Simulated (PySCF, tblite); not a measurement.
**C₆H₃BrFN₃: geometry, infrared bands and NMR shifts**

Aim: predict the infrared bands and NMR shifts of C₆H₃BrFN₃ (`Fc1nnn2cc(Br)ccc12`).

Programs: tblite 0.8.0 and PySCF 2.14.0, with density-fitted response routines of our own. Each step states its level of theory. These are calculated values for one molecule in the gas phase, unless marked as measured. Atoms count from 0, in the outputs and in this text.

## Step 1: Starting geometry

14 atoms, charge 0, multiplicity 1; geometry from: force field or distance geometry start.

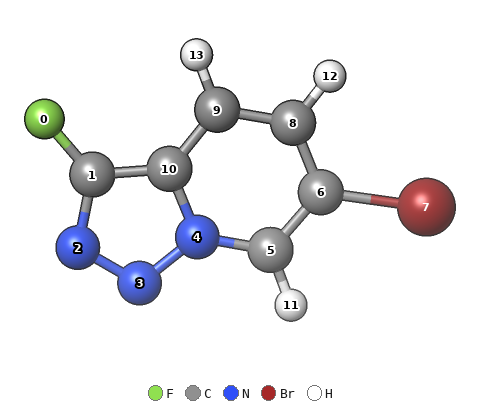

The starting geometry (fluorine green, carbon grey, nitrogen blue, bromine red, hydrogen white), atoms numbered.

## Step 2: Optimising the geometry with GFN2-xTB

Job settings and geometry (Å):

```
{"job": {"kind": "relax", "xc": "GFN2-xTB", "basis": "xTB"}, "charge": 0, "multiplicity": 1}
F     -2.978200     1.552300    -0.097900
C     -2.245100     0.428600    -0.098400
N     -2.666200    -0.864600    -0.130600
N     -1.640900    -1.656400    -0.115000
N     -0.508400    -0.949500    -0.035700
C      0.769700    -1.356800     0.000500
C      1.795200    -0.424200     0.062300
Br     3.646900    -0.939300     0.138500
C      1.452200     0.906000     0.080200
C      0.127100     1.320500     0.035800
C     -0.856700     0.355000    -0.032500
H      1.013400    -2.408600    -0.006700
H      2.211300     1.670700     0.137800
H     -0.121100     2.365800     0.039500
```

Run with:

```bash
$ OMP_NUM_THREADS=1 python probes_run.py task.json out
```

The driver reads the jobs from task.json and runs them one after another.

Standard output:

```text
step      E/eV     max force
  0    -868.57884    2.273
  1    -868.73134    1.116
  2    -868.78035    0.635
  3    -868.83409    0.452
  4    -868.85772    0.336
  5    -868.87218    0.319
  6    -868.88053    0.199
  7    -868.88646    0.212
  8    -868.89144    0.222
  9    -868.89619    0.159
 10    -868.90018    0.182
 11    -868.90296    0.138
 12    -868.90441    0.105
 13    -868.90521    0.084
 14    -868.90582    0.084
 15    -868.90633    0.072
 16    -868.90668    0.046
 17    -868.90683    0.027
 18    -868.90688    0.015
 19    -868.90690    0.013
 20    -868.90692    0.011
 21    -868.90693    0.008
```

Relaxation path:

| step | energy from step 0 (eV) | largest force (eV/Å) |
| --- | --- | --- |
| 0 | 0.0000 | 2.2734 |
| 1 | -0.1525 | 1.1163 |
| 2 | -0.2015 | 0.6355 |
| 3 | -0.2552 | 0.4517 |
| 4 | -0.2789 | 0.3357 |
| 5 | -0.2933 | 0.3194 |
| 6 | -0.3017 | 0.1993 |
| 7 | -0.3076 | 0.2120 |
| 8 | -0.3126 | 0.2218 |
| 9 | -0.3174 | 0.1587 |
| 10 | -0.3213 | 0.1824 |
| 11 | -0.3241 | 0.1382 |
| 12 | -0.3256 | 0.1053 |
| 13 | -0.3264 | 0.0841 |
| 14 | -0.3270 | 0.0841 |
| 15 | -0.3275 | 0.0725 |
| 16 | -0.3278 | 0.0464 |
| 17 | -0.3280 | 0.0269 |
| 18 | -0.3280 | 0.0153 |
| 19 | -0.3281 | 0.0126 |
| 20 | -0.3281 | 0.0112 |
| 21 | -0.3281 | 0.0083 |

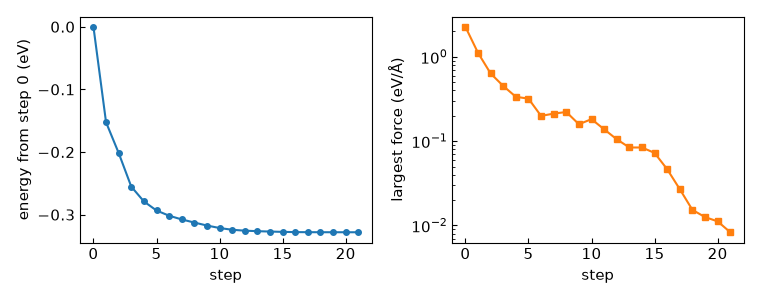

Energy and largest force along the relaxation.

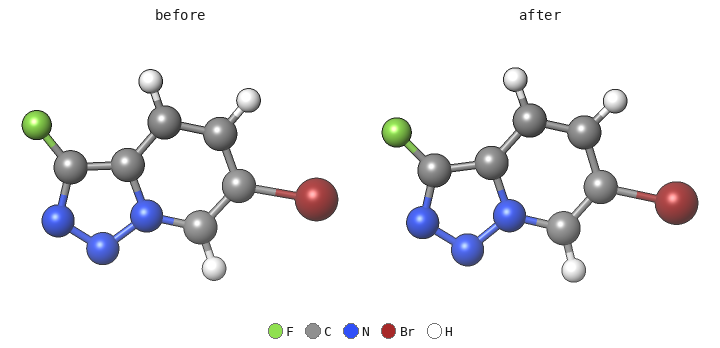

Before and after, at one scale.

Close pairs (by a distance rule), those that changed most:

| bond | before (Å) | after (Å) | change (Å) |
| --- | --- | --- | --- |
| C6–C8 | 1.374 | 1.417 | +0.043 |
| C1–N2 | 1.360 | 1.324 | -0.036 |
| N4–C10 | 1.350 | 1.386 | +0.036 |
| C6–Br7 | 1.924 | 1.894 | -0.029 |
| C5–C6 | 1.388 | 1.362 | -0.026 |
| C8–C9 | 1.389 | 1.363 | -0.026 |
| C9–C10 | 1.380 | 1.403 | +0.023 |
| F0–C1 | 1.342 | 1.324 | -0.018 |

The end geometry stands in the next job.

## Step 3: Vibrational analysis with GFN2-xTB

Job settings and geometry (Å):

```
{"job": {"kind": "ir", "xc": "GFN2-xTB", "basis": "xTB"}, "charge": 0, "multiplicity": 1}
F     -3.071113     1.402602    -0.107159
C     -2.236277     0.375381    -0.092173
N     -2.634731    -0.886485    -0.136103
N     -1.604785    -1.664896    -0.107299
N     -0.512907    -0.919500    -0.043831
C      0.769779    -1.353944     0.003229
C      1.760462    -0.422052     0.066901
Br     3.564441    -0.995858     0.133476
C      1.478542     0.966558     0.084579
C      0.183181     1.388574     0.036026
C     -0.837227     0.427761    -0.029505
H      0.925880    -2.420164    -0.013098
H      2.294924     1.668191     0.136270
H     -0.080846     2.433359     0.046521
```

Standard output:

```text
mode    cm-1     km/mol
  1      77.3      6.09
  2     162.7      4.02
  3     187.1      2.80
  4     225.1      5.03
  5     243.4      1.03
  6     313.7      0.37
  7     384.6      3.12
  8     392.4      5.19
  9     477.1      3.60
 10     560.7      4.20
 11     576.8      0.08
 12     596.9      2.87
 13     657.7      6.45
 14     700.6      2.34
 15     761.2      4.53
 16     800.9     33.27
 17     816.0      1.13
 18     848.3      0.01
 19     902.3     10.43
 20     906.6      0.02
 21    1049.1     44.08
 22    1084.9     74.02
 23    1162.5     29.83
 24    1189.3      7.39
 25    1213.7     18.37
 26    1280.0     71.80
 27    1314.5     11.59
 28    1342.4     89.01
 29    1415.3     64.39
 30    1435.6     27.62
 31    1509.8     52.55
 32    1543.7     34.99
 33    1607.2    161.17
 34    3113.6      2.67
 35    3122.1      5.77
 36    3123.5      1.10
```

Which atoms move in the most intense modes:

| cm⁻¹ | km/mol | atoms |
| --- | --- | --- |
| 1049 | 44.1 | H11 30 %, C6 22 %, H13 18 %, C10 11 % |
| 1085 | 74.0 | C10 30 %, H12 12 %, C5 12 %, N2 10 % |
| 1280 | 71.8 | N3 32 %, N2 25 %, C10 12 % |
| 1342 | 89.0 | N4 20 %, N3 14 %, C8 14 %, C1 12 % |
| 1415 | 64.4 | C9 28 %, C5 17 %, C1 16 %, C10 11 % |
| 1510 | 52.5 | C8 24 %, C1 17 %, C6 17 %, C9 11 % |
| 1544 | 35.0 | C1 27 %, C8 18 %, C10 17 %, C5 12 % |
| 1607 | 161.2 | C10 28 %, C9 20 %, C5 18 %, C6 13 % |

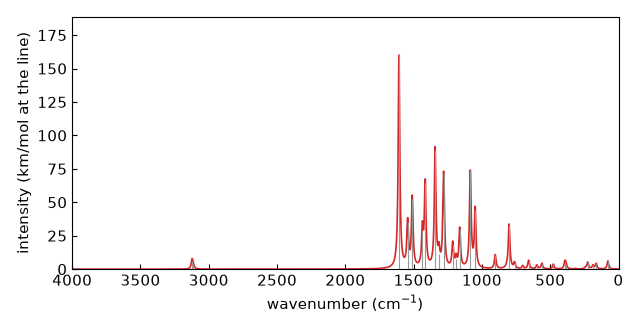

The infrared spectrum from these modes, unscaled. Lines are broadened to a width of 14 cm⁻¹ (Lorentzian).

## Step 4: NMR shieldings: PBE0/pcSseg-1

Settings changed since step 3:

```diff
@@ -1,2 +1,2 @@
-{"job": {"kind": "ir", "xc": "GFN2-xTB", "basis": "xTB"}, "charge": 0, "multiplicity": 1}
+{"job": {"kind": "nmr", "xc": "PBE0", "basis": "pcSseg-1"}, "charge": 0, "multiplicity": 1}
 F     -3.071113     1.402602    -0.107159
```

Level: GIAO PBE0/pcSseg-1 NMR shielding, non-relativistic, gas phase.

Standard output:

```text
coarse grid: 66488 points
cycle   1  E = -3067.3839942095  dE =  1.353e+00  |g| = 9.135e-01  |ddm| = 4.322e+00
cycle   2  E = -3067.2891488966  dE =  9.485e-02  |g| = 1.012e+00  |ddm| = 1.391e+00
cycle   3  E = -3067.4483239377  dE = -1.592e-01  |g| = 3.154e-01  |ddm| = 1.041e+00
cycle   4  E = -3067.4663545943  dE = -1.803e-02  |g| = 9.971e-02  |ddm| = 3.089e-01
cycle   5  E = -3067.4682469564  dE = -1.892e-03  |g| = 2.837e-02  |ddm| = 1.035e-01
cycle   6  E = -3067.4683927978  dE = -1.458e-04  |g| = 5.898e-03  |ddm| = 2.474e-02
cycle   7  E = -3067.4683970304  dE = -4.233e-06  |g| = 3.144e-03  |ddm| = 7.746e-03
final grid: 141024 points
cycle   8  E = -3067.4683924576  dE =  6.181e-06  |g| = 5.923e-03  |ddm| = 8.584e-03
cycle   9  E = -3067.4683680596  dE =  2.440e-05  |g| = 1.156e-02  |ddm| = 1.568e-02
cycle  10  E = -3067.4684010525  dE = -3.299e-05  |g| = 5.024e-04  |ddm| = 1.053e-02
cycle  11  E = -3067.4684011144  dE = -6.197e-08  |g| = 8.665e-05  |ddm| = 5.071e-04
cycle  12  E = -3067.4684011161  dE = -1.644e-09  |g| = 2.692e-05  |ddm| = 9.641e-05
cycle  13  E = -3067.4684011162  dE = -1.564e-10  |g| = 9.439e-06  |ddm| = 2.988e-05
converged SCF energy = -3067.4684011162

GIAO shielding tensors (ppm)
atom      isotropic    diamagn.    paramagn.     s11        s22        s33       span
  0 F      328.512     471.315    -142.804    252.771    326.103    406.661    153.890
  1 C       24.318     252.810    -228.492    -26.276     41.386     57.845     84.121
  2 N      -93.627     329.444    -423.071   -333.714   -115.938    168.771    502.486
  3 N      -83.686     310.437    -394.123   -309.057    -68.399    126.397    435.454
  4 N      -14.712     332.055    -346.767   -145.908    -28.885    130.656    276.564
  5 C       56.167     243.884    -187.716    -26.862     65.825    129.539    156.401
  6 C       53.100     256.583    -203.483    -31.916     61.402    129.814    161.730
  7 Br    2031.266    3119.824   -1088.558   1577.091   1595.596   2921.112   1344.022
  8 C       54.767     248.667    -193.901    -39.450     48.376    155.374    194.825
  9 C       64.078     252.516    -188.438    -35.635     50.852    177.019    212.654
 10 C       62.052     253.508    -191.456     -1.897     29.937    158.115    160.012
 11 H       22.815      28.994      -6.180     16.565     22.583     29.297     12.732
 12 H       24.272      29.922      -5.650     19.046     24.116     29.654     10.608
 13 H       23.815      30.134      -6.319     19.232     24.729     27.484      8.252
```

Run time: 93 s. Hardware: 1 thread of Arm Neoverse N1, shared host; peak memory 1 GiB.

The references, computed at this level on geometries of the same kind, shield at (ppm): 1H TMS 31.72, 13C TMS 186.9, 19F CFCl3 170.9, 15N NH3 267.7, 79Br HBr 2622. Their shielding less the atom's gives the shift. The references are single molecules in the gas phase, so shifts against H2O, NH3, PH3, H3PO4 or CFCl3 are not on the usual liquid scales and can be off by tens of ppm.

| atoms | environment | σ (ppm) | δ (ppm) | δ scaled to CDCl3 |
| --- | --- | --- | --- | --- |
| C1 | aromatic carbon bearing fluorine | 24.3 | 162.6 | 156.8 |
| C6 | aromatic carbon bearing bromine | 53.1 | 133.8 | 113.8 |
| C8 | aromatic CH | 54.8 | 132.2 | 127.1 |
| C5 | aromatic CH next to a ring nitrogen | 56.2 | 130.8 | 125.7 |
| C10 | ring-fusion aromatic carbon | 62.1 | 124.9 | 120.0 |
| C9 | aromatic CH | 64.1 | 122.8 | 118.0 |
| H11 | hydrogen on an aromatic CH next to a ring nitrogen | 22.81 | 8.90 | 8.50 |
| H13 | hydrogen on an aromatic CH | 23.82 | 7.90 | 7.56 |
| H12 | hydrogen on an aromatic CH | 24.27 | 7.44 | 7.12 |
| F0 | aryl fluorine | 328.5 | -157.6 | – |
| N2 | pyridine-type nitrogen of an azole | -93.6 | 361.4 | – |
| N3 | pyridine-type nitrogen of an azole | -83.7 | 351.4 | – |
| N4 | pyrrole-type ring nitrogen | -14.7 | 282.4 | – |
| Br7 | bromine bonded to C | 2031 | 591 | – |

The scaled column applies a straight-line fit of computed shieldings to shifts measured in CDCl3, with any fitted terms for Cl, Br or S neighbours, and one for carbons that bear F (root-mean-square error 0.16 ppm for H, 1.9 ppm for C).

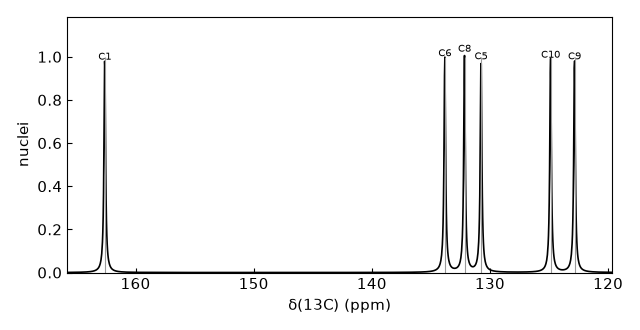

13C lines at the computed shifts, without couplings. Lines are broadened to a width of 0.16 ppm (Lorentzian).

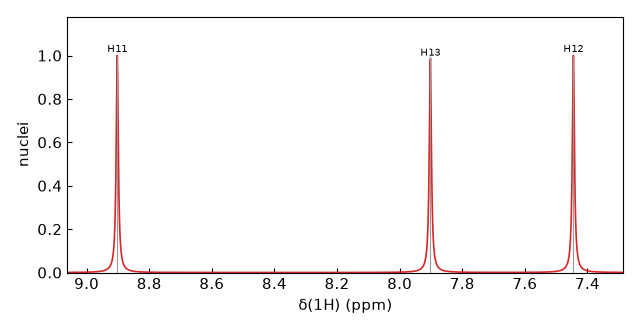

1H lines at the computed shifts, without couplings. Lines are broadened to a width of 0.01 ppm (Lorentzian).

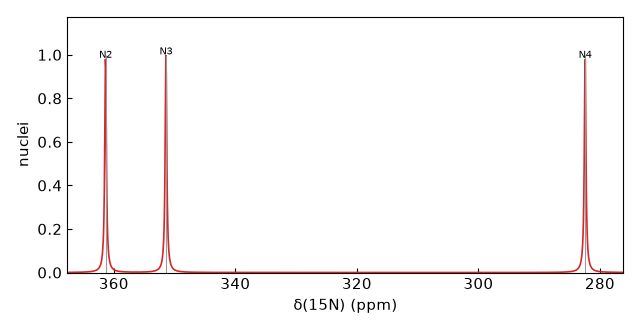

15N lines at the computed shifts, without couplings. Lines are broadened to a width of 0.32 ppm (Lorentzian).

The run also stored atomic charges by several schemes (e):

| atoms | Mulliken | IAO | Hirshfeld | ESP fit |
| --- | --- | --- | --- | --- |
| F0 | -0.24 | -0.24 | -0.07 | -0.18 |
| C1 | 0.43 | 0.32 | 0.09 | 0.36 |
| N2 | -0.24 | -0.19 | -0.14 | -0.27 |
| N3 | -0.04 | -0.13 | -0.09 | -0.36 |
| N4 | -0.55 | 0.08 | 0.06 | 0.49 |
| C5 | 0.45 | -0.06 | 0.01 | -0.08 |
| C6 | -0.38 | -0.08 | -0.01 | -0.27 |
| Br7 | -0.05 | 0.04 | 0.01 | 0.03 |
| C8 | 0.14 | -0.16 | -0.05 | 0.10 |
| C9 | -0.08 | -0.14 | -0.03 | -0.43 |
| C10 | 0.22 | -0.01 | 0.01 | 0.08 |

Mulliken charges:

F0 -0.24; C1 0.43; N2 -0.24; N3 -0.04; N4 -0.55; C5 0.45; C6 -0.38; Br7 -0.05; C8 0.14; C9 -0.08; C10 0.22; H11 0.13; H12 0.11; H13 0.11

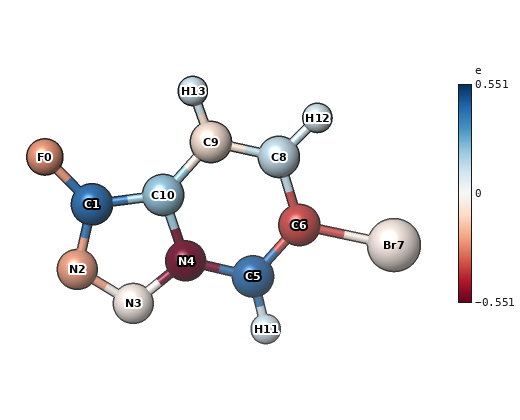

Mulliken charges, as colours on the atoms.

Mayer bond orders: F0–C1 1.00, C1–N2 1.46, N2–N3 1.35, N3–N4 1.15, N4–C5 1.03, C5–C6 1.47, C6–Br7 1.08, C6–C8 1.18, C8–C9 1.60, C9–C10 1.16, C10–C1 1.28, C10–N4 0.91.

Ring of atoms C1, N2, N3, N4, C10: NICS(0) -17.3, NICS(1) -15.2, NICS(1)zz -38.2 ppm (means of both faces).

Ring of atoms N4, C5, C6, C8, C9, C10: NICS(0) -7.2, NICS(1) -8.4, NICS(1)zz -18.9 ppm (means of both faces).

Orbitals, density, ELF and potential are computed afterwards from the orbital file.

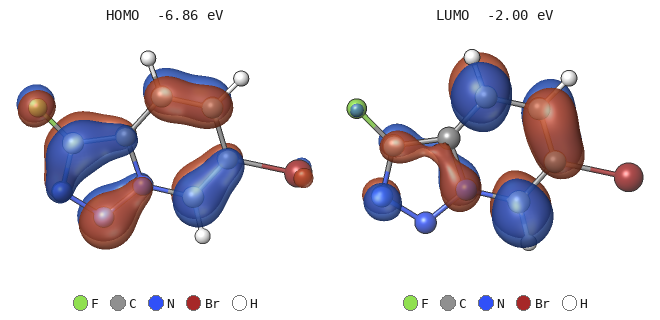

Frontier orbitals at PBE0/pcSseg-1; each surface holds 70 % of the orbital's density, blue and red mark the sign.

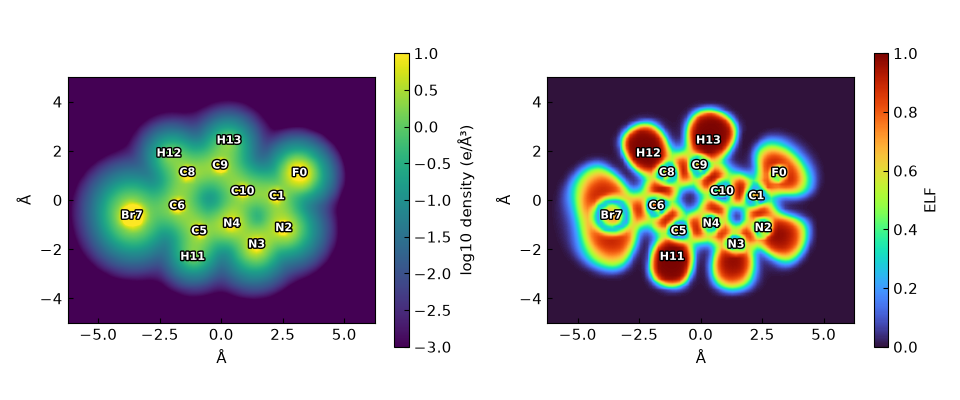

Density (left) and ELF (right) in a plane through or near 14 of the atoms.

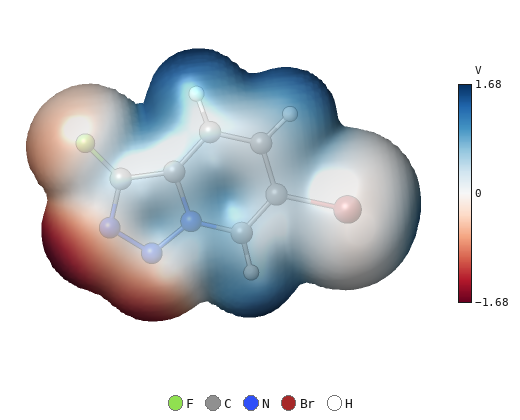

Electrostatic potential on the surface of density 0.002 e/bohr³; red is low, blue high. It runs from -1.68 V near N2 to 1.54 V near H13.

## Step 5: Outcome

| quantity | value |
| --- | --- |
| strongest single infrared mode (GFN2-xTB) | 1607 cm⁻¹, 161 km/mol |
| zero-point energy (GFN2-xTB) | 53.0 kcal/mol |
| 13C shifts against TMS (PBE0/pcSseg-1) | 162.6, 133.8, 132.2, 130.8, 124.9, 122.8 ppm |
| 1H shifts against TMS (PBE0/pcSseg-1) | 8.90, 7.90, 7.44 ppm |
| 19F shifts against CFCl3 (PBE0/pcSseg-1) | -157.6 ppm |
| 15N shifts against NH3 (PBE0/pcSseg-1) | 361.4, 351.4, 282.4 ppm |
| 79Br shifts against HBr (PBE0/pcSseg-1) | 591 ppm |
| surface potential, least and greatest | -1.68 V and 1.54 V |

Over 21 steps the energy fell by 0.328 eV; of the close pairs, C6–C8 changed most, 1.374 to 1.417 Å. All 36 modes are real, so the xTB geometry is a minimum. The strongest single mode, at 1607 cm⁻¹, is spread over several atoms, C10, C9, C5, C6 among them. Unscaled tight-binding wavenumbers are off by several per cent, some by more. Its intensities can rank the bands wrongly. C6 stands next to heavy halogen, whose spin-orbit shielding this run leaves out, so the computed shift lies too far downfield, most of all for carbon beside Br or I. At PBE0/pcSseg-1: The widest tensor belongs to Br7: span 1344 ppm, with a paramagnetic part of -1089 ppm. NICS(1)zz of -38 ppm above the planar ring from C1 marks a diatropic (aromatic) ring current. NICS(1)zz of -19 ppm above the planar ring from N4 marks a diatropic (aromatic) ring current. At PBE0/pcSseg-1, counted by nearest atom on the grid, the HOMO lies on N3 20 %; C1 20 %, the LUMO on C5, C9 about 22 % each; C6, C8 about 11 % each. Spin-orbit coupling is left out, which matters for shieldings and couplings at and beside the heavy atoms.
